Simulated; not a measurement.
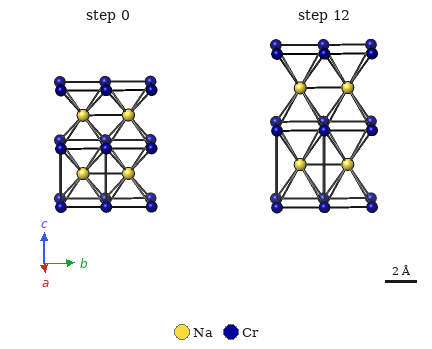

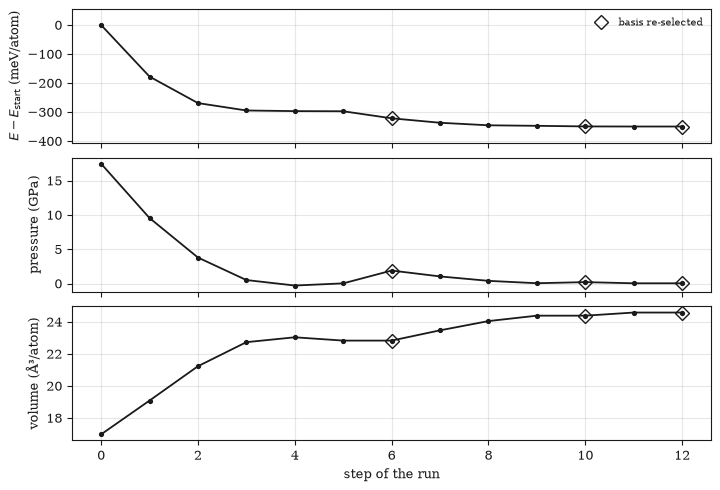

First and last geometry of a relaxation of solid NaCr (built on the CuAu (L1_0)_123 type) (coarse preliminary run), with the history of the run. The picture is a ball-and-stick view of the cell of the calculation, repeated 1 × 2 × 2 with one cell outlined, seen from a free direction.

Case: CuAu (L1_0) type (P4/mmm, No. 123).

Theory: DFT PBE, scalar-relativistic, plane waves, PAW.

Input
```yaml
crystal:
  lattice:
    - [2.9587591143, 0.0, 0.0]
    - [0.0, 2.9587591143, 0.0]
    - [0.0, 0.0, 3.8780878391]
  atoms:
    - { symbol: Na, position: [0.5, 0.5, 0.5] }
    - { symbol: Cr, position: [0.0, 0.0, 0.0], spin: 4.3 }
basis:
  ecutwfc: 420
kpoints:
  mp_grid: { grid: [6, 6, 4] }
hamiltonian:
  xc: pbe
scf:
  occupations: { method: gaussian, width: 0.1 }
  lower_state_search: "off"
output:
  forces: true
  stress: true
  eigenvalues: true
  populations: true
magnetization:
  spin_polarized: true
relax:
  adjacent_minimum: "off"
  f_tol: 0.04
  max_steps: 70
  cell: { stress_tol: 0.4 }
```

Run as
```bash
dft run input.yaml --threads 1 --pin off --max-ram 2560MiB --backend cpu --events-out ev --progress --plain --runs-dir out
```

Did the run converge, and what did it change?

It converged. The energy falls by 350 meV per atom in 9 accepted moves (12 points after the start). All forces vanish by symmetry, so only the cell relaxes. Pressure: 17.47 GPa at the start and 0.04 GPa at the end. At 3 points the geometry stayed and the basis and grid were re-selected for the new cell (energy shift of 24.3 meV per atom at most each time). The atoms keep their places relative to the cell (all moves are under 0.005 Å). The drawn cell changes as follows: a = b 2.959 → 3.103 Å (+4.9 %), c 3.878 → 5.106 Å (+31.7 %); the volume changes by +44.8 %. Some distances before and after: Na1–Cr2 2.853 → 3.366 Å, Cr2–Cr2 2.959 → 3.103 Å, Na1–Na1 2.959 → 3.103 Å. The space group stays P4/mmm (No. 123). The run took 19 s on 1 thread of Intel(R) Xeon(R) 6975P-C (Granite Rapids), with other jobs on the host, peak memory 0.37 GiB.

Limits of the set-up: the k-point mesh may be coarse for a cell with partly filled bands.
